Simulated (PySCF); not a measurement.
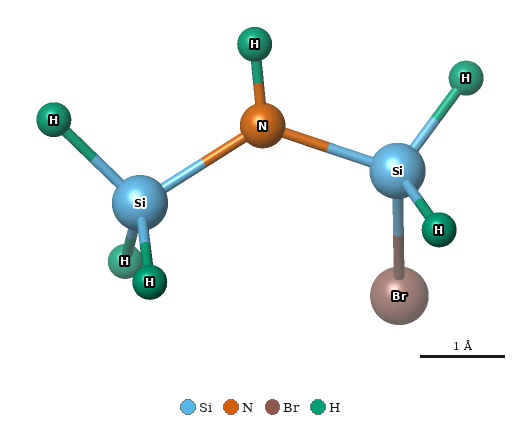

The starting structure (ball-and-stick view, seen at a tilt).

Run report: Si$_{2}$NH$_{6}$Br, geometry relaxation

System: Si$_{2}$NH$_{6}$Br, SMILES [SiH3]N[SiH2]Br.
Method: PBE0-D3(BJ)/def2-SVP geometry optimisation, gas phase (PySCF 2.14.0).

The program's output:
```
step   0  E = -3210.43982555  max force = 0.014625
step   1  E = -3210.44425248  max force = 0.003717
step   2  E = -3210.44445832  max force = 0.001547
step   3  E = -3210.44454997  max force = 0.001440
step   4  E = -3210.44473101  max force = 0.001935
step   5  E = -3210.44535586  max force = 0.005868
step   6  E = -3210.44585704  max force = 0.004982
step   7  E = -3210.44694916  max force = 0.004931
step   8  E = -3210.44706834  max force = 0.002522
step   9  E = -3210.44709310  max force = 0.000988
step  10  E = -3210.44719066  max force = 0.001506
step  11  E = -3210.44723934  max force = 0.001283
step  12  E = -3210.44731382  max force = 0.000611
step  13  E = -3210.44733273  max force = 0.000329
step  14  E = -3210.44733706  max force = 0.000212
optimisation converged
```

Trajectory as extended XYZ (Å, eV, eV/Å), 15 frames, from step=0 to step=14:
```
10
Properties=species:S:1:pos:R:3:forces:R:3 step=0 energy=-87360.51739
Si   -0.7523   -1.2350    0.6366    0.1874   0.7520  -0.3663
N    -0.5806    0.2952   -0.1845    0.1447   0.1140   0.0972
Si    0.8392    1.2104   -0.4887   -0.2390  -0.7028  -0.0867
Br    2.3542   -0.1823   -1.2847    0.4450  -0.2954  -0.1687
H    -0.0488   -2.2518   -0.1386    0.2001  -0.6239  -0.1570
H    -0.1734   -1.1112    1.9769    0.1681  -0.2140   0.5950
H    -2.1962   -1.4493    0.6829   -0.5780  -0.3025   0.1335
H    -1.4411    0.7770   -0.3775   -0.4704   0.2100  -0.1842
H     1.4437    1.7691    0.7126    0.2760   0.4167   0.4779
H     0.5552    2.1778   -1.5351   -0.1338   0.6459  -0.3407
10
Properties=species:S:1:pos:R:3:forces:R:3 step=1 energy=-87360.63785
Si   -0.5236   -1.1503    0.4390   -0.0517  -0.1631   0.0632
N    -0.3531    0.3883   -0.3804   -0.0131  -0.0252   0.0562
Si    1.0929    1.2642   -0.7171    0.1030   0.1911   0.0248
Br    2.6581   -0.1157   -1.5226   -0.0662   0.0206   0.0002
H     0.1352   -2.2722   -0.2977   -0.0207   0.0682  -0.0215
H     0.0693   -1.1155    1.8133   -0.0037   0.0524  -0.0424
H    -1.9877   -1.4319    0.5420    0.0232   0.0463  -0.0030
H    -1.2194    0.8222   -0.6906    0.0762  -0.0542  -0.0539
H     1.7210    1.8840    0.4854   -0.0089  -0.0751   0.0095
H     0.8027    2.3315   -1.7151   -0.0380  -0.0611  -0.0332
10
Properties=species:S:1:pos:R:3:forces:R:3 step=2 energy=-87360.64345
Si   -0.5325   -1.1626    0.4471    0.0402  -0.0206   0.0236
N    -0.3257    0.3727   -0.3700   -0.0467   0.0417   0.0516
Si    1.1024    1.2761   -0.7151    0.0347   0.0276   0.0370
Br    2.6685   -0.0836   -1.5438    0.0036  -0.0034  -0.0181
H     0.1158   -2.2863   -0.2906   -0.0079   0.0013  -0.0134
H     0.0491   -1.1239    1.8238    0.0026   0.0043  -0.0050
H    -2.0023   -1.4090    0.5332    0.0019   0.0171   0.0025
H    -1.1877    0.8002   -0.6956   -0.0068  -0.0163  -0.0795
H     1.7319    1.8943    0.4856    0.0007  -0.0313   0.0049
H     0.7761    2.3268   -1.7183   -0.0223  -0.0204  -0.0037
10
Properties=species:S:1:pos:R:3:forces:R:3 step=3 energy=-87360.64594
Si   -0.5290   -1.1597    0.4487    0.0033   0.0292  -0.0087
N    -0.3300    0.3747   -0.3721   -0.0183   0.0537   0.0740
Si    1.1025    1.2749   -0.7077   -0.0291  -0.0081  -0.0099
Br    2.6584   -0.0868   -1.5512    0.0303  -0.0054  -0.0175
H     0.1218   -2.2788   -0.2923   -0.0053  -0.0226  -0.0009
H     0.0545   -1.1100    1.8233    0.0132  -0.0095   0.0053
H    -1.9982   -1.4039    0.5355   -0.0100  -0.0107   0.0134
H    -1.1885    0.7937   -0.7174    0.0029  -0.0300  -0.0704
H     1.7329    1.8769    0.4995    0.0085  -0.0128   0.0049
H     0.7709    2.3237   -1.7102    0.0045   0.0162   0.0096
10
Properties=species:S:1:pos:R:3:forces:R:3 step=4 energy=-87360.65087
Si   -0.5283   -1.1545    0.4545   -0.0367   0.0907  -0.0435
N    -0.3351    0.3753   -0.3779    0.0276   0.0607   0.0995
Si    1.1032    1.2737   -0.6978   -0.0931  -0.0754  -0.0567
Br    2.6529   -0.0746   -1.5783    0.0394   0.0022  -0.0128
H     0.1193   -2.2769   -0.2839   -0.0056  -0.0397   0.0130
H     0.0632   -1.0846    1.8241    0.0251  -0.0190   0.0070
H    -1.9973   -1.3947    0.5508   -0.0111  -0.0330   0.0185
H    -1.1831    0.7712   -0.7731    0.0096  -0.0508  -0.0604
H     1.7357    1.8376    0.5249    0.0133   0.0130   0.0050
H     0.7648    2.3321   -1.6870    0.0316   0.0513   0.0304
10
Properties=species:S:1:pos:R:3:forces:R:3 step=5 energy=-87360.66787
Si   -0.5327   -1.1156    0.4829   -0.2242   0.2273  -0.1732
N    -0.3733    0.3779   -0.4247    0.2894   0.0353   0.2268
Si    1.0979    1.2566   -0.6516   -0.2848  -0.2406  -0.3017
Br    2.6307    0.0189   -1.7280    0.0358   0.0348   0.0090
H     0.0914   -2.2732   -0.2217   -0.0079  -0.0848   0.0569
H     0.1170   -0.9284    1.8113    0.0661  -0.0360   0.0135
H    -1.9962   -1.3458    0.6494   -0.0156  -0.1136   0.0471
H    -1.1197    0.6217   -1.0691   -0.0085  -0.1022  -0.0181
H     1.7306    1.5961    0.6449    0.0016   0.1050   0.0456
H     0.7497    2.3965   -1.5372    0.1479   0.1748   0.0940
10
Properties=species:S:1:pos:R:3:forces:R:3 step=6 energy=-87360.68151
Si   -0.5443   -1.1108    0.4919   -0.1698   0.2214  -0.1504
N    -0.3685    0.3666   -0.4397    0.2286   0.0261   0.1440
Si    1.0989    1.2556   -0.6506   -0.2419  -0.2429  -0.2562
Br    2.6451    0.0746   -1.7743    0.0136   0.0362   0.0157
H     0.0570   -2.2940   -0.1917   -0.0126  -0.0681   0.0504
H     0.1253   -0.9003    1.8069    0.0557  -0.0397   0.0112
H    -2.0077   -1.3264    0.6814   -0.0103  -0.0938   0.0378
H    -1.0838    0.5680   -1.1338   -0.0011  -0.1007   0.0093
H     1.7215    1.5454    0.6630    0.0059   0.1109   0.0382
H     0.7520    2.4259   -1.4967    0.1317   0.1506   0.1001
10
Properties=species:S:1:pos:R:3:forces:R:3 step=7 energy=-87360.71123
Si   -0.5903   -1.0974    0.5157    0.0862   0.0339   0.1004
N    -0.3338    0.3115   -0.4954   -0.0464  -0.0698  -0.2536
Si    1.1020    1.2532   -0.6683    0.0422  -0.0353   0.1269
Br    2.7036    0.2752   -1.9028   -0.0527  -0.0096   0.0166
H    -0.0960   -2.3764   -0.0837   -0.0096   0.0254  -0.0292
H     0.1544   -0.8517    1.7854   -0.0132  -0.0201  -0.0009
H    -2.0511   -1.2502    0.7840    0.0004   0.0342  -0.0119
H    -0.9596    0.3729   -1.2982   -0.0037  -0.0003   0.0508
H     1.6856    1.4413    0.6863    0.0171   0.0440  -0.0317
H     0.7808    2.5260   -1.3668   -0.0203  -0.0024   0.0326
10
Properties=species:S:1:pos:R:3:forces:R:3 step=8 energy=-87360.71447
Si   -0.5843   -1.0916    0.5146    0.0142   0.0125   0.0532
N    -0.3429    0.3115   -0.5073    0.0349  -0.0645  -0.1297
Si    1.0977    1.2484   -0.6627    0.0082   0.0064   0.0509
Br    2.6940    0.2630   -1.8956   -0.0281  -0.0105   0.0067
H    -0.0918   -2.3684   -0.0896   -0.0076   0.0082  -0.0151
H     0.1681   -0.8425    1.7786   -0.0049  -0.0065  -0.0041
H    -2.0435   -1.2436    0.7919    0.0016   0.0151   0.0023
H    -0.9660    0.3674   -1.3113   -0.0128   0.0082   0.0260
H     1.6813    1.4341    0.6914    0.0011   0.0239  -0.0101
H     0.7828    2.5264   -1.3539   -0.0066   0.0073   0.0199
10
Properties=species:S:1:pos:R:3:forces:R:3 step=9 energy=-87360.71515
Si   -0.5786   -1.0987    0.5122   -0.0113  -0.0147   0.0050
N    -0.3301    0.2994   -0.5137    0.0057  -0.0056   0.0155
Si    1.0993    1.2515   -0.6657   -0.0058   0.0508   0.0342
Br    2.6957    0.2396   -1.8692    0.0260  -0.0040  -0.0184
H    -0.1011   -2.3751   -0.1038   -0.0075  -0.0069   0.0015
H     0.1736   -0.8726    1.7804    0.0099   0.0205  -0.0140
H    -2.0399   -1.2335    0.7883    0.0042   0.0063   0.0080
H    -0.9855    0.3818   -1.2878    0.0085   0.0123  -0.0198
H     1.6813    1.4879    0.6812   -0.0087  -0.0405   0.0094
H     0.7809    2.5243   -1.3657   -0.0211  -0.0182  -0.0215
10
Properties=species:S:1:pos:R:3:forces:R:3 step=10 energy=-87360.71780
Si   -0.5848   -1.0867    0.5175   -0.0497  -0.0036  -0.0192
N    -0.3279    0.2795   -0.5485    0.0721  -0.0774   0.0417
Si    1.0957    1.2448   -0.6575   -0.0264   0.0740  -0.0116
Br    2.7039    0.2996   -1.9009    0.0149   0.0032  -0.0075
H    -0.1481   -2.3891   -0.0746   -0.0052  -0.0027   0.0039
H     0.2021   -0.8332    1.7578    0.0078   0.0101   0.0034
H    -2.0418   -1.1840    0.8294    0.0008  -0.0129   0.0209
H    -0.9354    0.3083   -1.3641   -0.0196   0.0374  -0.0198
H     1.6631    1.4234    0.7033   -0.0060  -0.0272   0.0181
H     0.7685    2.5419   -1.3061    0.0113  -0.0009  -0.0299
10
Properties=species:S:1:pos:R:3:forces:R:3 step=11 energy=-87360.71913
Si   -0.5889   -1.0891    0.5181   -0.0191   0.0121  -0.0033
N    -0.3202    0.2716   -0.5522    0.0375  -0.0660  -0.0053
Si    1.0971    1.2470   -0.6586   -0.0167   0.0423   0.0120
Br    2.7151    0.3184   -1.9028    0.0069   0.0025  -0.0034
H    -0.1660   -2.3980   -0.0695   -0.0047  -0.0001  -0.0013
H     0.2053   -0.8359    1.7543    0.0033   0.0027   0.0019
H    -2.0449   -1.1747    0.8385    0.0009  -0.0049   0.0126
H    -0.9259    0.3020   -1.3697   -0.0110   0.0285  -0.0021
H     1.6593    1.4204    0.7056   -0.0026  -0.0126   0.0058
H     0.7645    2.5429   -1.3075    0.0055  -0.0044  -0.0169
10
Properties=species:S:1:pos:R:3:forces:R:3 step=12 energy=-87360.72115
Si   -0.5961   -1.0925    0.5183    0.0122   0.0196   0.0091
N    -0.2982    0.2420   -0.5758   -0.0148  -0.0215  -0.0314
Si    1.0983    1.2490   -0.6582   -0.0007  -0.0022   0.0233
Br    2.7474    0.3689   -1.8976    0.0023   0.0035   0.0024
H    -0.2282   -2.4223   -0.0586   -0.0025   0.0003  -0.0045
H     0.2303   -0.8442    1.7348   -0.0004  -0.0058  -0.0016
H    -2.0462   -1.1310    0.8746    0.0004   0.0031   0.0003
H    -0.9018    0.2768   -1.3952    0.0037   0.0074   0.0122
H     1.6401    1.4141    0.7156    0.0025   0.0034  -0.0082
H     0.7499    2.5439   -1.3017   -0.0026  -0.0079  -0.0015
10
Properties=species:S:1:pos:R:3:forces:R:3 step=13 energy=-87360.72167
Si   -0.5985   -1.0934    0.5177    0.0086   0.0059   0.0040
N    -0.2870    0.2246   -0.5914   -0.0169   0.0048  -0.0093
Si    1.0979    1.2485   -0.6569    0.0021  -0.0095   0.0064
Br    2.7671    0.3949   -1.8879    0.0019   0.0025   0.0041
H    -0.2668   -2.4339   -0.0559   -0.0017  -0.0003  -0.0024
H     0.2499   -0.8527    1.7203    0.0011  -0.0047  -0.0020
H    -2.0433   -1.1012    0.8974   -0.0001   0.0023  -0.0009
H    -0.8908    0.2628   -1.4101    0.0054  -0.0018   0.0047
H     1.6271    1.4138    0.7216    0.0027   0.0040  -0.0049
H     0.7398    2.5413   -1.2987   -0.0031  -0.0032   0.0003
10
Properties=species:S:1:pos:R:3:forces:R:3 step=14 energy=-87360.72179
Si   -0.5989   -1.0939    0.5171    0.0035  -0.0025  -0.0012
N    -0.2841    0.2197   -0.5958   -0.0086   0.0109   0.0041
Si    1.0974    1.2482   -0.6563    0.0006  -0.0063  -0.0018
Br    2.7755    0.4019   -1.8799    0.0013   0.0003   0.0031
H    -0.2818   -2.4372   -0.0583   -0.0017  -0.0003  -0.0010
H     0.2593   -0.8593    1.7138    0.0019  -0.0018  -0.0015
H    -2.0412   -1.0904    0.9067    0.0001   0.0010   0.0006
H    -0.8883    0.2594   -1.4140    0.0035  -0.0034  -0.0013
H     1.6218    1.4174    0.7234    0.0010   0.0025  -0.0006
H     0.7357    2.5388   -1.3005   -0.0017  -0.0004  -0.0003
```

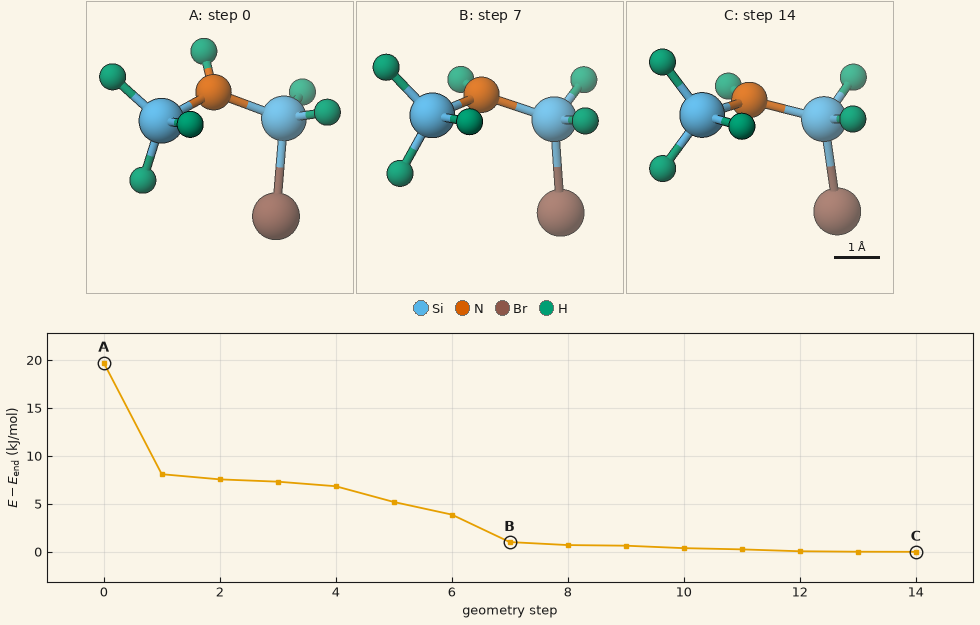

Frames of the relaxation (ball-and-stick view, seen at a tilt) above the curves, on which the letters mark them (steps are counted from 0).

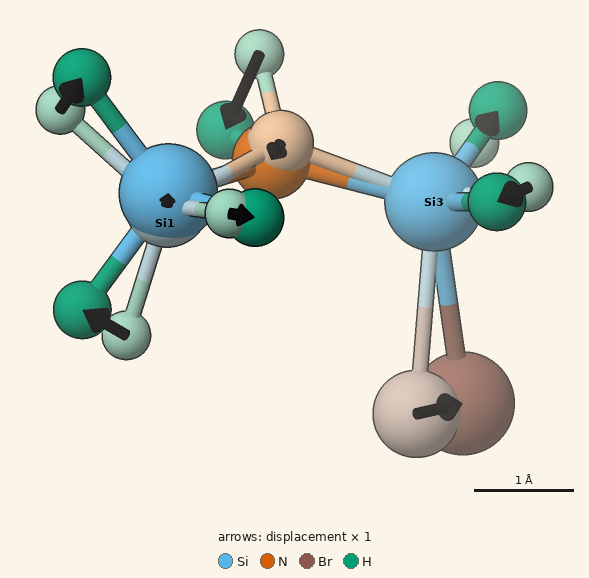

Start (faint) and end (solid) with the displacements as black arrows, at true length (ball-and-stick view, seen at a tilt). The two geometries are laid on each other by the best rigid fit. The largest move after the best rigid fit is that of H8, 1.07 Å. By element the largest moves are H 1.07 Å, Br 0.68 Å, N 0.26 Å, Si 0.14 Å. Among the contacts that change: Si3–Br4 2.206 → 2.243 Å, Si1–H5 1.459 → 1.495 Å, Si3–H10 1.453 → 1.487 Å, Si1–H7 1.460 → 1.494 Å. Among the angles that change: N2–Si3–Br4 107.2° → 113.2°, N2–Si1–H7 103.9° → 109.7°, H5–Si1–H7 113.0° → 107.9°. After 14 geometry steps the energy has fallen by 19.7 kJ/mol. Largest force component: 0.75 eV/Å at the start, 0.011 eV/Å at the end. (Atoms are counted from 1 in the order of the input.)

This output came from the following input.

The input:
```
{"job": {"xc": "PBE0", "basis": "def2-SVP", "d3": "d3bj", "grid": 2, "kind": "geom"}, "charge": 0, "multiplicity": 1}
Si    -0.752257    -1.235010     0.636594
N     -0.580619     0.295240    -0.184450
Si     0.839170     1.210362    -0.488714
Br     2.354175    -0.182301    -1.284715
H     -0.048745    -2.251833    -0.138583
H     -0.173346    -1.111194     1.976950
H     -2.196214    -1.449271     0.682897
H     -1.441065     0.777038    -0.377486
H      1.443668     1.769137     0.712560
H      0.555232     2.177832    -1.535053
```

The first line tells a small driver script what to run in PySCF; the rest is the geometry in Å.

Run as:
```bash
OMP_NUM_THREADS=1 python <driver script> task.json out
```

Key numbers:

| quantity | value |
| --- | --- |
| outcome | converged |
| total energy | −3210.447337 hartree |
| dipole moment | 1.99 D |
| point group | C1 |
| hardware | 1 CPU thread, shared host |
| wall time | 99 s |
| peak memory | 0.58 GiB |

Hardware: one thread of Arm Neoverse V1. The machine was shared with other jobs.
